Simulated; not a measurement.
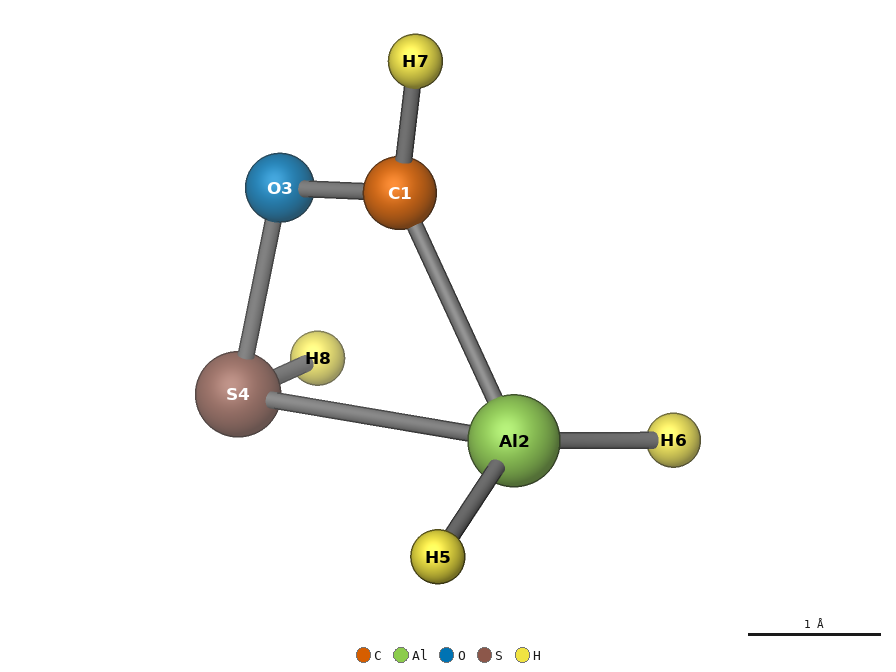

Orthographic view. Distant atoms are faded towards the background colour. State: charge +1, singlet. Computed geometry: PBE0-D4/def2-TZVP optimisation. No frequency run is at hand to confirm it as a minimum.

Write a Z-matrix (Å, degrees) in the order of the atom numbers, with these reference atoms: 2 to 1; 3 to 1, 2; 4 to 3, 1, 2; 5 to 2, 1, 3; 6 to 2, 5, 1; 7 to 1, 3, 4; 8 to 4, 3, 1.

```
C  
Al   1   2.070
O    1   1.273   2   111.3
S    3   1.732   1   111.9   2     6.7
H    2   1.565   1   113.2   3   -98.7
H    2   1.570   5   139.3   1   167.3
H    1   1.098   3   109.3   4  -176.1
H    4   1.352   3    94.2   1  -107.1
```

Time and hardware: the PBE0-D4/def2-TZVP run behind this (8 atoms in its input) took 59 s of wall time on 2 threads of Arm Neoverse V1. The host was shared with other jobs. The program was a development build.
